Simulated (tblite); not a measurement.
## Frequency calculation, with input and output: C$_{4}$H$_{10}$CuO (charge +1)

- system: C$_{4}$H$_{10}$CuO, charge +1
- method: GFN2-xTB harmonic vibrations, gas phase (tblite 0.8.0)

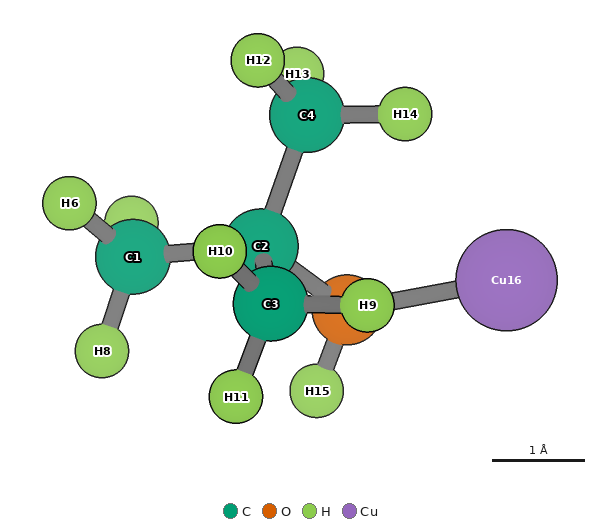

*The structure as given in the input (ball-and-stick view, seen at a tilt; atoms are numbered from 1 in the order of the input). Sticks mark near contacts.*

Bond lengths as drawn: Cu–O 2.00 Å, C–C 1.52 to 1.53 Å, C–H 1.08 to 1.11 Å, C–O 1.46 Å and H–O 0.97 Å.

**The input**
```
{"job": {"kind": "ir", "xc": "GFN2-xTB", "basis": "xTB"}, "charge": 1, "multiplicity": 1}
C     -0.310000    -1.288258    -0.719293
C     -0.143110    -0.113563     0.231444
C     -0.506249     1.218900    -0.418537
C      1.251987    -0.056918     0.844720
O     -1.025683    -0.294499     1.384869
H      0.402816    -1.211098    -1.533842
H     -0.134548    -2.224750    -0.197404
H     -1.310344    -1.306539    -1.144953
H     -0.507609     2.012236     0.350322
H      0.214216     1.489388    -1.184161
H     -1.491049     1.178372    -0.878215
H      1.996018     0.212427     0.102762
H      1.516469    -1.017144     1.277775
H      1.271749     0.706523     1.647825
H     -1.920221    -0.498301     1.077714
Cu    -0.605051     1.300281     2.507478
```

The first line tells a small driver script what to run in tblite; the rest is the geometry in Å.

Hardware: 1 CPU thread, shared host.

Command:
```bash
OMP_NUM_THREADS=1 python <driver script> task.json out
```

**Output**
```
mode    cm-1     km/mol
  1      73.8      2.96
  2     116.3      7.90
  3     184.6      0.22
  4     221.9      5.10
  5     236.7      0.89
  6     259.5      1.31
  7     336.5      4.40
  8     370.9      3.06
  9     414.2      7.08
 10     432.0     45.78
 11     516.2    131.87
 12     528.7     18.21
 13     771.8     13.61
 14     888.1     31.65
 15     941.9      3.19
 16     956.9      3.28
 17     964.3      0.71
 18    1001.8     15.39
 19    1023.5      1.20
 20    1102.4     81.46
 21    1166.3     87.80
 22    1248.3     28.25
 23    1295.0     45.48
 24    1395.3     33.94
 25    1401.4     40.94
 26    1418.2     11.68
 27    1427.9      0.47
 28    1448.1      1.96
 29    1449.3      1.61
 30    1467.9      9.92
 31    1476.1     15.15
 32    1478.5     11.91
 33    2757.9     80.06
 34    2815.9    190.67
 35    3044.3      0.74
 36    3049.5     13.23
 37    3062.2      0.49
 38    3064.9      3.61
 39    3068.3      0.86
 40    3073.1      0.18
 41    3079.0      1.24
 42    3462.6     46.79
ZPE 349.862  H(298)-E 374.898  G(298)-E 263.655 kJ/mol  S 373.11 J/(mol K)
```

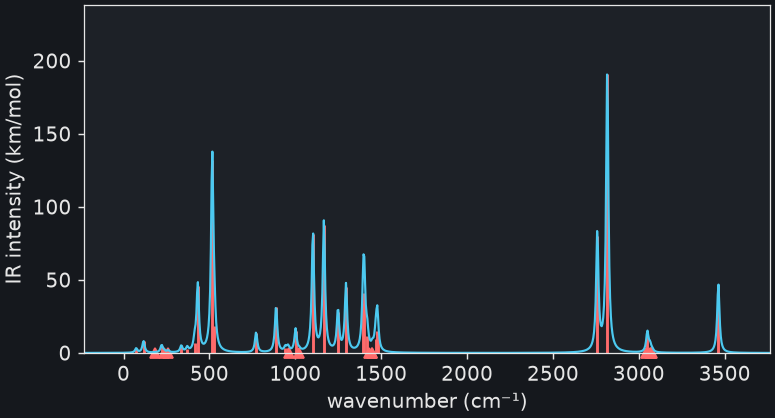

*Harmonic infrared spectrum, unscaled: sticks (degenerate modes added up, dark ones marked on the axis) with a Lorentzian envelope of 16 cm⁻¹ full width, scaled to the tallest stick.*

42 modes from 74 to 3463 cm⁻¹, none imaginary. The strongest line is at 2816 cm⁻¹ (191 km/mol).

**Results in brief**

| quantity | value |
| --- | --- |
| outcome | converged |
| total energy | −577.3433 eV |
| zero-point energy | 83.6190 kcal/mol |
| peak memory | 0.51 GiB |

The GFN2-xTB harmonic vibrations run behind this (16 atoms in its input) took 0.4 s on one thread of Arm Neoverse V2. The machine was shared, so the time is rough.
